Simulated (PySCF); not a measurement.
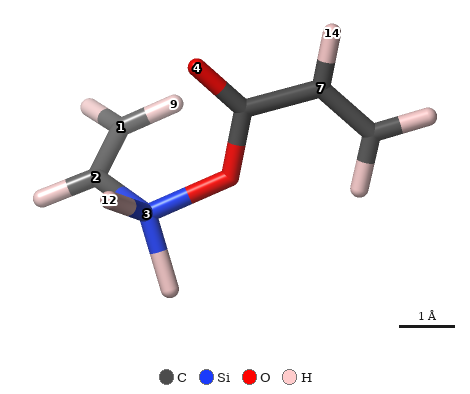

Figure 1. The input geometry (stick view, seen at a tilt; atoms are numbered from 1 in the order of the input). Bond lengths as drawn: C–C 1.33 to 1.48 Å, C–H 1.08 Å, C–O 1.21 to 1.33 Å, C–Si 1.88 Å, H–Si 1.46 Å and O–Si 1.66 Å.

Geometry relaxation of C$_{5}$H$_{8}$O$_{2}$Si

C$_{5}$H$_{8}$O$_{2}$Si, computed with PBE0-D3(BJ)/def2-SVP geometry optimisation from the GFN2-xTB point and Hessian, gas phase (PySCF 2.14.0).

### Input
```
{"job": {"xc": "PBE0", "basis": "def2-SVP", "kind": "refine"}, "charge": 0, "multiplicity": 1}
C     -2.384349     0.748266     0.019330
C     -2.376009    -0.576937     0.031186
Si    -0.826391    -1.643535     0.067069
O      0.401436     0.096704     2.090348
C      0.939005     0.090608     1.010192
O      0.525605    -0.676359     0.009652
C      2.113751     0.928655     0.686027
C      2.697541     0.937257    -0.503568
H     -1.470021     1.321130     0.033408
H     -3.296378     1.325663     0.003250
H     -3.325829    -1.097538     0.020399
H     -0.790061    -2.499615     1.248066
H     -0.595547    -2.360486    -1.184207
H      2.458137     1.542926     1.505698
H      3.551142     1.559434    -0.714178
H      2.334020     0.315229    -1.304962
```

The first line tells a small driver script what to run in PySCF; the rest is the geometry in Å.

Run on 1 CPU thread, shared host.

Run as:
```bash
OMP_NUM_THREADS=1 python <driver script> task.json out
```

### The program's output
```
step      E/eV     max force
  0    -17263.78543   1.2271
  1    -17263.88189   0.6539
  2    -17263.91802   0.2397
  3    -17263.92104   0.1211
  4    -17263.91861   0.1886
  5    -17263.92151   0.0517
  6    -17263.92156   0.0242
  7    -17263.92178   0.0576
  8    -17263.92200   0.0538
  9    -17263.92218   0.0292
 10    -17263.92234   0.0485
 11    -17263.92230   0.0569
 12    -17263.92255   0.0153
 13    -17263.92255   0.0051
```

### Trajectory as extended XYZ (Å, eV, eV/Å), 14 frames, from step=0 to step=13
```
16
Properties=species:S:1:pos:R:3:forces:R:3 step=0 energy=-17263.78543
C    -2.3843    0.7483    0.0193    0.1410   0.1020  -0.0060
C    -2.3760   -0.5769    0.0312    0.6150  -0.7820  -0.0300
Si   -0.8264   -1.6435    0.0671   -1.1280   0.3590  -0.0550
O     0.4014    0.0967    2.0903   -0.0630   0.0220   0.0720
C     0.9390    0.0906    1.0102    0.2070   0.2670   0.4740
O     0.5256   -0.6764    0.0097    0.9630   0.6500  -0.3950
C     2.1138    0.9287    0.6860   -0.3610  -0.2260   0.1840
C     2.6975    0.9373   -0.5036    0.0510  -0.0010  -0.1030
H    -1.4700    1.3211    0.0334    0.5150   0.3380   0.0000
H    -3.2964    1.3257    0.0032   -0.5270   0.2580  -0.0120
H    -3.3258   -1.0975    0.0204   -0.5180  -0.2570   0.0060
H    -0.7901   -2.4996    1.2481   -0.0270  -0.4630   0.3730
H    -0.5955   -2.3605   -1.1842   -0.2450  -0.5380  -0.4020
H     2.4581    1.5429    1.5057    0.1430   0.2540   0.3410
H     3.5511    1.5594   -0.7142    0.4730   0.3750  -0.0510
H     2.3340    0.3152   -1.3050   -0.2400  -0.3570  -0.3940
16
Properties=species:S:1:pos:R:3:forces:R:3 step=1 energy=-17263.88189
C    -2.4032    0.7435    0.0106    0.0920   0.0740  -0.0080
C    -2.3868   -0.5858    0.0495    0.3690  -0.4740  -0.0020
Si   -0.8334   -1.6323    0.0603   -0.6140   0.2230  -0.0290
O     0.3809    0.1061    2.0598   -0.0190   0.0120   0.0380
C     0.9407    0.1046    0.9907    0.0940   0.1460   0.2720
O     0.5312   -0.6452   -0.0320    0.4600   0.2950  -0.2860
C     2.1322    0.9289    0.6945   -0.2070  -0.1160   0.1350
C     2.7346    0.9460   -0.4898    0.0460  -0.0010  -0.0870
H    -1.4882    1.3280   -0.0116    0.2900   0.1870  -0.0140
H    -3.3274    1.3139    0.0065   -0.3060   0.1440  -0.0060
H    -3.3404   -1.1134    0.0756   -0.2780  -0.1470   0.0110
H    -0.7501   -2.5047    1.2422   -0.0170  -0.2440   0.2200
H    -0.6832   -2.4086   -1.1844   -0.1190  -0.2490  -0.1920
H     2.4760    1.5306    1.5305    0.0760   0.1390   0.1970
H     3.6044    1.5645   -0.6777    0.2740   0.2130  -0.0160
H     2.3687    0.3352   -1.3070   -0.1370  -0.2010  -0.2330
16
Properties=species:S:1:pos:R:3:forces:R:3 step=2 energy=-17263.91802
C    -2.4351    0.7354   -0.0042    0.0780  -0.0170  -0.0020
C    -2.4053   -0.5974    0.0833    0.0810  -0.1150   0.0060
Si   -0.8430   -1.6143    0.0581   -0.2290   0.0260  -0.0660
O     0.3603    0.0931    2.0123    0.0260   0.0100  -0.0350
C     0.9360    0.1144    0.9506    0.0430   0.0570   0.0900
O     0.5206   -0.6001   -0.1036    0.1710   0.1360  -0.0180
C     2.1500    0.9230    0.6996   -0.0630  -0.0430   0.0260
C     2.7874    0.9544   -0.4715    0.0210   0.0150  -0.0090
H    -1.5216    1.3338   -0.0878    0.0050  -0.0110  -0.0030
H    -3.3738    1.2944    0.0104   -0.0860   0.0500  -0.0070
H    -3.3586   -1.1371    0.1677   -0.0060   0.0090   0.0040
H    -0.6963   -2.4823    1.2528   -0.0070  -0.0670   0.0330
H    -0.7603   -2.4354   -1.1807   -0.0410  -0.0500   0.0020
H     2.4884    1.4990    1.5630    0.0060   0.0200   0.0370
H     3.6826    1.5624   -0.6155    0.0300   0.0310   0.0030
H     2.4247    0.3682   -1.3168   -0.0280  -0.0500  -0.0590
16
Properties=species:S:1:pos:R:3:forces:R:3 step=3 energy=-17263.92104
C    -2.4276    0.7349   -0.0341    0.0370  -0.1010   0.0150
C    -2.4058   -0.5981    0.0926   -0.0430   0.1130  -0.0070
Si   -0.8504   -1.6138    0.0598   -0.0010  -0.0150   0.0010
O     0.3974    0.0722    2.0457   -0.0250  -0.0170   0.0110
C     0.9515    0.1076    0.9744   -0.0320  -0.0310  -0.0280
O     0.5176   -0.5914   -0.0862    0.0200   0.0210   0.0340
C     2.1576    0.9197    0.7106    0.0140   0.0170   0.0250
C     2.7722    0.9690   -0.4729   -0.0090  -0.0140  -0.0300
H    -1.5092    1.3250   -0.1505   -0.0640  -0.0640   0.0040
H    -3.3650    1.3015   -0.0216    0.0030   0.0040  -0.0030
H    -3.3625   -1.1304    0.2075    0.0630   0.0520  -0.0050
H    -0.7095   -2.5096    1.2387    0.0000   0.0090   0.0170
H    -0.7779   -2.4359   -1.1796    0.0010   0.0010  -0.0240
H     2.5104    1.4854    1.5770    0.0000  -0.0040  -0.0180
H     3.6620    1.5840   -0.6221    0.0290   0.0200  -0.0140
H     2.3955    0.3913   -1.3216    0.0050   0.0090   0.0230
16
Properties=species:S:1:pos:R:3:forces:R:3 step=4 energy=-17263.91861
C    -2.4262    0.7333   -0.0048   -0.1300   0.0710   0.0000
C    -2.4048   -0.5990    0.0656    0.0530  -0.0230   0.0130
Si   -0.8528   -1.6150    0.0643    0.0940  -0.0220  -0.0260
O     0.4038    0.0759    2.0463   -0.0310  -0.0010   0.0210
C     0.9536    0.1111    0.9729   -0.0180  -0.0380  -0.0560
O     0.5186   -0.5913   -0.0847   -0.0510  -0.0490   0.0370
C     2.1552    0.9276    0.7008    0.0300   0.0170  -0.0130
C     2.7741    0.9646   -0.4816   -0.0090  -0.0020   0.0120
H    -1.5082    1.3194   -0.0507    0.1460   0.1180  -0.0180
H    -3.3630    1.3026   -0.0156    0.0230  -0.0270   0.0020
H    -3.3605   -1.1291    0.1109   -0.1420  -0.1020   0.0130
H    -0.7227   -2.4940    1.2581    0.0070   0.0170   0.0000
H    -0.7782   -2.4570   -1.1642    0.0160   0.0300   0.0110
H     2.5018    1.5075    1.5597    0.0080   0.0040   0.0020
H     3.6612    1.5837   -0.6372    0.0000  -0.0010  -0.0060
H     2.4040    0.3714   -1.3221    0.0020   0.0090   0.0080
16
Properties=species:S:1:pos:R:3:forces:R:3 step=5 energy=-17263.92151
C    -2.4177    0.7339   -0.0201    0.0190   0.0140  -0.0080
C    -2.4013   -0.5978    0.0964   -0.0280  -0.0080  -0.0010
Si   -0.8492   -1.6194    0.0528    0.0030   0.0060   0.0230
O     0.3724    0.0810    2.0296    0.0100   0.0020   0.0040
C     0.9409    0.1098    0.9652    0.0010   0.0060   0.0120
O     0.5243   -0.6017   -0.0917   -0.0180  -0.0180  -0.0300
C     2.1455    0.9281    0.7059    0.0000  -0.0050  -0.0180
C     2.7769    0.9636   -0.4699   -0.0020   0.0050   0.0260
H    -1.4965    1.3177   -0.1361   -0.0440  -0.0270   0.0020
H    -3.3521    1.3058   -0.0018    0.0130   0.0000   0.0000
H    -3.3599   -1.1249    0.2111    0.0440   0.0240  -0.0020
H    -0.7057   -2.5133    1.2340   -0.0040  -0.0010  -0.0120
H    -0.7841   -2.4338   -1.1927    0.0060  -0.0040  -0.0010
H     2.4815    1.5109    1.5663    0.0090   0.0120   0.0190
H     3.6644    1.5835   -0.6195    0.0010   0.0030   0.0030
H     2.4168    0.3679   -1.3118   -0.0090  -0.0100  -0.0170
16
Properties=species:S:1:pos:R:3:forces:R:3 step=6 energy=-17263.92156
C    -2.4031    0.7383   -0.0344    0.0050  -0.0230  -0.0010
C    -2.3955   -0.5931    0.0884   -0.0020   0.0200  -0.0040
Si   -0.8508   -1.6254    0.0645    0.0090   0.0100  -0.0150
O     0.3908    0.0555    2.0464    0.0110   0.0020  -0.0110
C     0.9491    0.0938    0.9768    0.0000   0.0030   0.0210
O     0.5259   -0.6127   -0.0815   -0.0090  -0.0050  -0.0060
C     2.1477    0.9193    0.7118    0.0060   0.0050  -0.0020
C     2.7527    0.9816   -0.4768   -0.0090  -0.0090   0.0010
H    -1.4784    1.3150   -0.1433    0.0070   0.0010  -0.0070
H    -3.3327    1.3171   -0.0284   -0.0120   0.0020   0.0020
H    -3.3568   -1.1135    0.1955   -0.0100   0.0000   0.0040
H    -0.7218   -2.5104    1.2522    0.0010  -0.0140   0.0060
H    -0.7810   -2.4508   -1.1745    0.0000   0.0050   0.0090
H     2.5004    1.4860    1.5778   -0.0080  -0.0100  -0.0180
H     3.6348    1.6076   -0.6324    0.0020   0.0030  -0.0010
H     2.3748    0.4029   -1.3243    0.0080   0.0110   0.0200
16
Properties=species:S:1:pos:R:3:forces:R:3 step=7 energy=-17263.92178
C    -2.3990    0.7401   -0.0454    0.0290  -0.0470   0.0020
C    -2.3956   -0.5903    0.0963   -0.0190   0.0450  -0.0020
Si   -0.8524   -1.6260    0.0634   -0.0030  -0.0030  -0.0130
O     0.4061    0.0329    2.0572    0.0170   0.0000  -0.0550
C     0.9526    0.0860    0.9819   -0.0200  -0.0100   0.0230
O     0.5230   -0.6120   -0.0808    0.0060   0.0140   0.0360
C     2.1428    0.9223    0.7134    0.0010   0.0010  -0.0030
C     2.7496    0.9843   -0.4741   -0.0020   0.0030   0.0040
H    -1.4727    1.3124   -0.1775   -0.0370  -0.0340   0.0020
H    -3.3265    1.3226   -0.0330   -0.0040   0.0020   0.0010
H    -3.3579   -1.1067    0.2259    0.0330   0.0300  -0.0020
H    -0.7236   -2.5208    1.2441    0.0010  -0.0030   0.0040
H    -0.7845   -2.4444   -1.1801   -0.0020   0.0050   0.0030
H     2.4891    1.4958    1.5768    0.0000  -0.0030   0.0000
H     3.6258    1.6180   -0.6321    0.0020   0.0000   0.0040
H     2.3792    0.3973   -1.3183   -0.0030   0.0000  -0.0030
16
Properties=species:S:1:pos:R:3:forces:R:3 step=8 energy=-17263.92200
C    -2.4028    0.7373   -0.0483    0.0190  -0.0210   0.0000
C    -2.3973   -0.5919    0.1012   -0.0170   0.0230   0.0020
Si   -0.8521   -1.6249    0.0612   -0.0080  -0.0050   0.0080
O     0.3987    0.0460    2.0535   -0.0100  -0.0060   0.0210
C     0.9508    0.0910    0.9816    0.0090   0.0050  -0.0200
O     0.5234   -0.6106   -0.0789    0.0050   0.0050  -0.0020
C     2.1460    0.9212    0.7148   -0.0040  -0.0010   0.0090
C     2.7534    0.9828   -0.4723    0.0070   0.0040  -0.0090
H    -1.4777    1.3090   -0.1920   -0.0430  -0.0320   0.0050
H    -3.3310    1.3190   -0.0304    0.0100  -0.0010  -0.0020
H    -3.3585   -1.1077    0.2425    0.0430   0.0290  -0.0040
H    -0.7206   -2.5267    1.2376   -0.0010   0.0110  -0.0050
H    -0.7847   -2.4365   -1.1861    0.0010  -0.0020  -0.0050
H     2.4954    1.4912    1.5795   -0.0040  -0.0050  -0.0030
H     3.6335    1.6124   -0.6279   -0.0100  -0.0080   0.0020
H     2.3796    0.4001   -1.3182    0.0040   0.0040   0.0030
16
Properties=species:S:1:pos:R:3:forces:R:3 step=9 energy=-17263.92218
C    -2.3966    0.7380   -0.0534    0.0080  -0.0080   0.0010
C    -2.3947   -0.5899    0.1037   -0.0080   0.0070  -0.0010
Si   -0.8525   -1.6274    0.0623   -0.0050  -0.0020   0.0080
O     0.4001    0.0363    2.0550   -0.0020  -0.0010   0.0130
C     0.9509    0.0858    0.9825    0.0060   0.0040  -0.0100
O     0.5242   -0.6144   -0.0790   -0.0010   0.0000  -0.0060
C     2.1434    0.9200    0.7162    0.0000   0.0000   0.0000
C     2.7478    0.9878   -0.4722    0.0020   0.0020   0.0010
H    -1.4706    1.3051   -0.2042   -0.0230  -0.0170   0.0010
H    -3.3226    1.3233   -0.0349    0.0080  -0.0010  -0.0010
H    -3.3567   -1.1009    0.2519    0.0250   0.0150  -0.0010
H    -0.7220   -2.5277    1.2399   -0.0010   0.0060  -0.0080
H    -0.7871   -2.4397   -1.1849    0.0010   0.0010   0.0010
H     2.4931    1.4878    1.5822   -0.0030  -0.0030  -0.0020
H     3.6258    1.6203   -0.6279   -0.0090  -0.0060   0.0030
H     2.3736    0.4072   -1.3194    0.0030   0.0030   0.0030
16
Properties=species:S:1:pos:R:3:forces:R:3 step=10 energy=-17263.92234
C    -2.3808    0.7396   -0.0768    0.0220  -0.0220   0.0000
C    -2.3887   -0.5840    0.1158   -0.0210   0.0220  -0.0020
Si   -0.8544   -1.6331    0.0657   -0.0040   0.0020  -0.0010
O     0.4113    0.0037    2.0653    0.0160   0.0050  -0.0260
C     0.9536    0.0697    0.9888   -0.0040   0.0000   0.0160
O     0.5242   -0.6222   -0.0773   -0.0040  -0.0030   0.0020
C     2.1376    0.9160    0.7227    0.0080   0.0000  -0.0190
C     2.7311    1.0032   -0.4704   -0.0110  -0.0020   0.0230
H    -1.4520    1.2922   -0.2647   -0.0390  -0.0280   0.0070
H    -3.2998    1.3354   -0.0523    0.0060   0.0000   0.0000
H    -3.3519   -1.0814    0.3006    0.0370   0.0240  -0.0060
H    -0.7259   -2.5368    1.2402    0.0000   0.0000  -0.0070
H    -0.7953   -2.4409   -1.1853    0.0010   0.0040   0.0080
H     2.4903    1.4756    1.5929   -0.0010  -0.0020  -0.0050
H     3.6028    1.6441   -0.6259   -0.0060  -0.0030   0.0040
H     2.3541    0.4303   -1.3216    0.0020   0.0030   0.0060
16
Properties=species:S:1:pos:R:3:forces:R:3 step=11 energy=-17263.92230
C    -2.3910    0.7365   -0.0850   -0.0170   0.0430  -0.0020
C    -2.3919   -0.5828    0.1235    0.0300  -0.0480   0.0060
Si   -0.8551   -1.6276    0.0639   -0.0080  -0.0050   0.0000
O     0.4219   -0.0046    2.0694    0.0050   0.0010  -0.0340
C     0.9569    0.0699    0.9898   -0.0110  -0.0050   0.0120
O     0.5200   -0.6127   -0.0798    0.0090   0.0100   0.0270
C     2.1401    0.9168    0.7242   -0.0220  -0.0120   0.0210
C     2.7370    1.0004   -0.4662    0.0160   0.0100  -0.0210
H    -1.4676    1.2861   -0.2915    0.0400   0.0310  -0.0110
H    -3.3100    1.3312   -0.0553   -0.0080   0.0030   0.0010
H    -3.3493   -1.0780    0.3273   -0.0380  -0.0300   0.0100
H    -0.7217   -2.5391    1.2318    0.0010   0.0060  -0.0040
H    -0.7963   -2.4276   -1.1913   -0.0020  -0.0060  -0.0050
H     2.4912    1.4773    1.5935    0.0050   0.0090   0.0190
H     3.6093    1.6402   -0.6204    0.0060   0.0040   0.0010
H     2.3626    0.4255   -1.3162   -0.0070  -0.0100  -0.0190
16
Properties=species:S:1:pos:R:3:forces:R:3 step=12 energy=-17263.92255
C    -2.3832    0.7376   -0.0878    0.0020   0.0020   0.0020
C    -2.3884   -0.5818    0.1272   -0.0040  -0.0060  -0.0030
Si   -0.8551   -1.6314    0.0640   -0.0020  -0.0050   0.0000
O     0.4136   -0.0033    2.0650   -0.0060  -0.0010   0.0140
C     0.9541    0.0673    0.9884    0.0040   0.0030  -0.0070
O     0.5231   -0.6202   -0.0797    0.0010  -0.0020  -0.0050
C     2.1372    0.9151    0.7253   -0.0030  -0.0020   0.0040
C     2.7326    1.0048   -0.4660    0.0040   0.0030  -0.0040
H    -1.4580    1.2844   -0.3022   -0.0050  -0.0020   0.0000
H    -3.3005    1.3353   -0.0555    0.0010   0.0020   0.0000
H    -3.3474   -1.0740    0.3391    0.0080   0.0030  -0.0010
H    -0.7223   -2.5429    1.2315    0.0000   0.0010   0.0000
H    -0.7998   -2.4322   -1.1914   -0.0010   0.0020   0.0010
H     2.4883    1.4728    1.5968    0.0020   0.0040   0.0060
H     3.6040    1.6465   -0.6182    0.0020   0.0020   0.0000
H     2.3578    0.4334   -1.3187   -0.0030  -0.0040  -0.0070
16
Properties=species:S:1:pos:R:3:forces:R:3 step=13 energy=-17263.92255
C    -2.3828    0.7377   -0.0871    0.0020   0.0040  -0.0020
C    -2.3882   -0.5821    0.1253    0.0000  -0.0020   0.0000
Si   -0.8551   -1.6319    0.0647    0.0020   0.0020  -0.0020
O     0.4136   -0.0022    2.0657   -0.0010   0.0000   0.0020
C     0.9543    0.0674    0.9891    0.0000  -0.0010   0.0000
O     0.5235   -0.6209   -0.0787    0.0000  -0.0010  -0.0020
C     2.1379    0.9145    0.7254    0.0030   0.0020  -0.0030
C     2.7316    1.0053   -0.4668   -0.0030  -0.0010   0.0040
H    -1.4574    1.2849   -0.2988   -0.0010  -0.0010   0.0000
H    -3.3001    1.3356   -0.0561    0.0000  -0.0010   0.0000
H    -3.3473   -1.0748    0.3340   -0.0010  -0.0010   0.0010
H    -0.7232   -2.5421    1.2333    0.0000  -0.0010   0.0000
H    -0.7995   -2.4332   -1.1901    0.0010  -0.0010   0.0000
H     2.4905    1.4713    1.5973   -0.0010  -0.0010  -0.0020
H     3.6033    1.6467   -0.6195    0.0000   0.0000   0.0000
H     2.3551    0.4352   -1.3200    0.0010   0.0010   0.0030
```

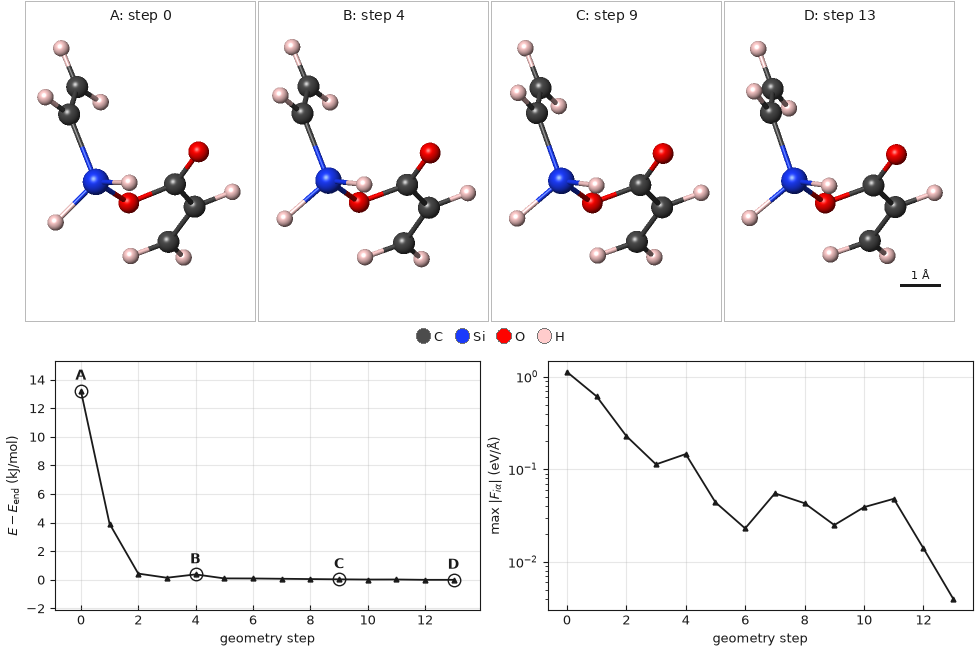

Figure 2. Frames of the relaxation (ball-and-stick view, seen at a tilt) above the curves, on which the letters mark them (steps are counted from 0).

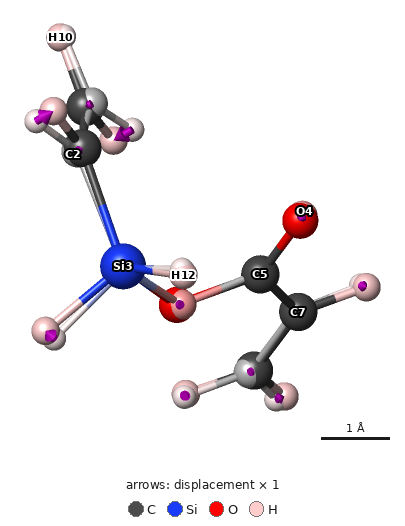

Figure 3. Start (faint) and end (solid) with the displacements as pink arrows, at true length (ball-and-stick view, seen at a tilt). The two geometries are laid on each other by the best rigid fit. The atom that moves furthest after the best rigid fit is H9 (0.34 Å). By element the largest moves are H 0.34 Å, C 0.11 Å, O 0.10 Å, Si 0.03 Å. Among the contacts that change: Si3–O6 1.663 → 1.716 Å, Si3–H12 1.459 → 1.487 Å, C2–Si3 1.882 → 1.859 Å, C1–H10 1.080 → 1.095 Å. Among the angles that change: O6–Si3–H13 97.3° → 102.5°, Si3–O6–C5 124.3° → 119.6°, H12–Si3–H13 113.7° → 109.2°. The energy falls by 13.2 kJ/mol in 13 geometry steps. Largest force component: 1.1 eV/Å at the start, 0.004 eV/Å at the end. (Atoms are counted from 1 in the order of the input.)

### Results in brief

| quantity | value |
| --- | --- |
| outcome | converged |
| total energy | −634.437457 hartree |
| wall time | 6.5 min |
| peak memory | 0.63 GiB |

Hardware: one thread of Arm Neoverse N1. The machine was shared with other jobs.
